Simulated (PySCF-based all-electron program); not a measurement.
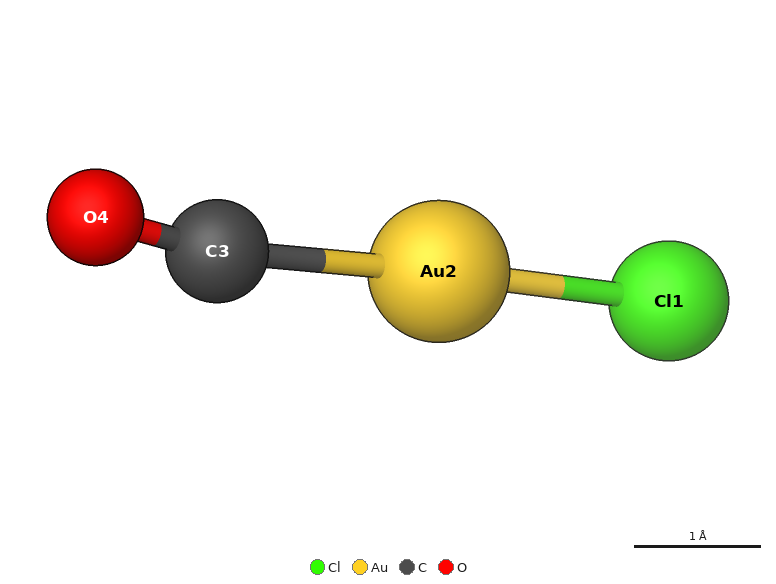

Figure drawn from computed geometries-based all-electron program.

The species is neutral and a spin singlet. Geometry: a fixed input geometry, not necessarily a minimum.

Give the bond lengths.

| bond | length (Å) |
| --- | --- |
| Cl1–Au2 | 2.137 |
| Au2–C3 | 2.079 |
| C3–O4 | 1.143 |
